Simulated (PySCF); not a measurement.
**C4H12F4O2Ti (SMILES C[O](C)->[Ti]([F])([F])([F])([F])<-[O](C)C): density, localisation and related maps**

Input

```
{"job": {"kind": "uv", "xc": "CAM-B3LYP", "basis": "def2-SVPD", "ip": false, "nstates": 15}, "charge": 0, "multiplicity": 1}
Ti    -0.019288     0.023231    -0.004711
O      0.381484     0.453547     2.072292
C     -0.588548     0.966904     2.970318
C      1.618591     0.165081     2.703757
H     -1.503903     1.142429     2.399046
H     -0.218447     1.905220     3.414569
H     -0.785311     0.233098     3.769157
H      2.023253     1.081172     3.164183
H      1.468699    -0.602860     3.480291
H      2.303147    -0.194596     1.930962
O     -0.403865    -0.421470    -2.077995
C     -0.914996     0.524311    -3.003240
C     -0.127787    -1.680024    -2.671372
H     -1.076736     1.459163    -2.460178
H     -1.860537     0.149894    -3.428014
H     -0.184820     0.686741    -3.812856
H     -1.050418    -2.096359    -3.107616
H      0.631864    -1.558265    -3.460686
H      0.237930    -2.340792    -1.880818
F      1.769571     0.032091    -0.045132
F     -1.700816     0.134996     0.598435
F     -0.100175     1.690878    -0.649709
F     -0.041633    -1.764760     0.077577
```

Run with:

```sh
OMP_NUM_THREADS=2 python probes_run.py task.json out
```

Geometry: PBE0-D3(BJ)/def2-SVP.

Method: CAM-B3LYP/def2-SVPD, SCF density, gas phase (PySCF 2.14.0).

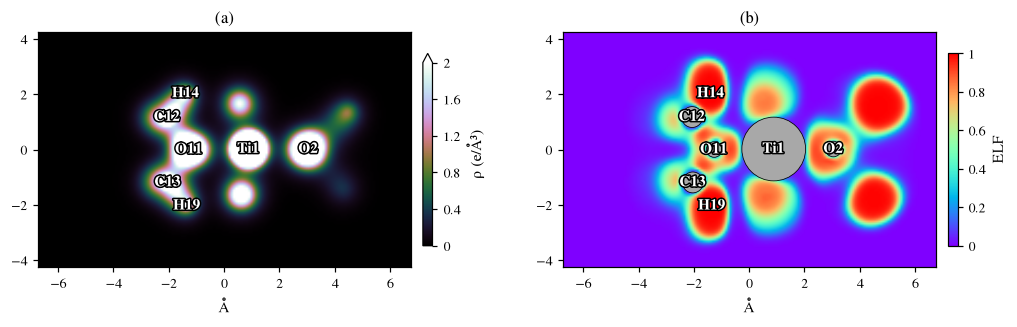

Figure 1. (a) electron density; (b) ELF on the plane of atoms C12, O11 and C13. Grey discs cover the atomic cores in the ELF map.

What do the fields say about this system?

- The plane passes through Ti, O, C and H nuclei.
- C–O (1.42 Å): the density is about 2 e/Å³ at the midpoint, with its minimum of 1.6 e/Å³ about 0.5 Å from C; the ELF peaks at about 0.90 between the atoms; a polar covalent bond.
- Ti–O (2.16 Å): ρ at the midpoint is about 0.38 e/Å³; the ELF peaks at about 0.90 in the valence shell of O, 0.6 Å from its nucleus, and is about 0.10 at the midpoint.
- C–H (1.09 Å): the density is about 2.1 e/Å³ at the midpoint; the ELF climbs to about 1 towards the hydrogen, as it does in any bond to H: a covalent bond by its length.

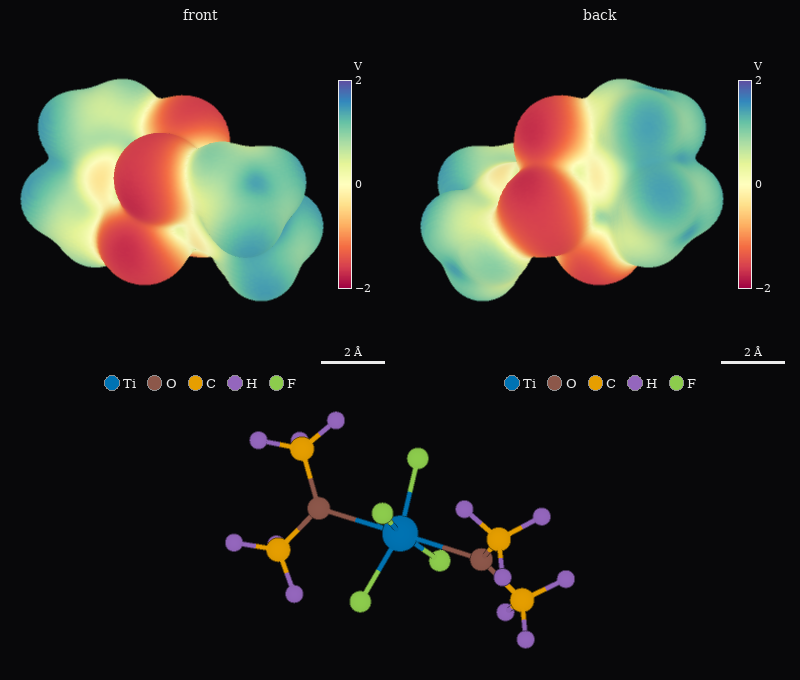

Figure 2. The electrostatic potential painted on the density surface at 0.004 e/bohr³, seen from the front and from behind; the colour scale runs from red (negative) to blue (positive). The bare structure is drawn below in the same view.

Where is the surface potential most negative and most positive?

The most negative region (about −1.7 V) lies over F20, F21, F22 and F23, the most positive (about +1.4 V) over the C and H atoms.

What dipole moment does the calculation give?

Its dipole moment is 0.12 D.

Run time: the TDDFT CAM-B3LYP/def2-SVPD run behind this (23 atoms in its input) needed 3.3 min of wall time on 2 threads of Intel Xeon Platinum 8259CL, with a peak memory of 3 GiB. The host was shared with other jobs, which can slow a run.
